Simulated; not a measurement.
```
CELL_PARAMETERS angstrom
-4.52649 4.52648 -0.01256
-4.52569 -0.01176 4.53448
0.01178 4.52570 4.53449
ATOMIC_POSITIONS crystal
N 0.76406 0.73512 0.76467
N 0.26406 0.76314 0.73665
N 0.74972 0.24830 0.74983
N 0.73344 0.76533 0.26686
N 0.23334 0.26543 0.76696
N 0.24973 0.74830 0.24984
N 0.76408 0.26314 0.23664
N 0.26407 0.23510 0.26468
Al 0.98845 0.48626 0.98777
Al 0.48853 0.98615 0.48771
Zr 0.00076 0.99632 0.00163
Zr 0.50074 0.00011 0.99782
Zr 0.00076 0.50009 0.49785
Zr 0.50074 0.49629 0.50165
Hf 0.99714 0.00022 0.50175
Hf 0.49715 0.50021 0.00176
```

Space group Cm (the run itself found P1); a generated structure, not necessarily the stable one.

The calculation used DFT PBE, scalar-relativistic, plane waves, PAW.

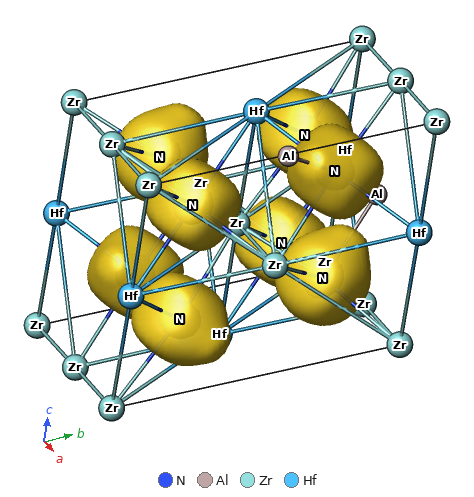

HfZr2AlN4. Isosurface of the electron localisation function at 0.65 (yellow), seen slightly off an axis. Only the valence region is drawn (cores and ρ < 0.01 e/Å³ removed). Sticks mark near contacts.

In a PAW calculation such maps are meaningful between the atoms, not at the nuclei.

### What do the ELF domains correspond to?

At this value the surface marks out six regions on N in which the atom's valence shell and bonds are merged and two regions wrapped around N (the valence shell of each), counted in one cell of 16 atoms. Regions shared between cells count once. Along the contacts the grid gives the following. Al–N (2.01 Å): the ELF peaks at about 0.80 in the valence shell of N, 0.7 Å from its nucleus, and is about 0.75 at the midpoint. Hf–N (2.25 Å): the ELF peaks at about 0.80 in the valence shell of N, 0.6 Å from its nucleus, and is about 0.15 at the midpoint (no shared electron pair shows on this line).

Run time: the PBE single point behind this (16 atoms in its input) took 63 s of wall time on 4 threads of Intel Xeon Platinum 8259CL (Skylake/Cascade Lake), with a peak memory of 1.5 GiB. Launch command: `dft run input.yaml --threads 4 --pin off --max-ram 9216MiB --backend cpu --events-out ev --progress --plain --runs-dir out`. The host was shared with other jobs. The program was a development build.
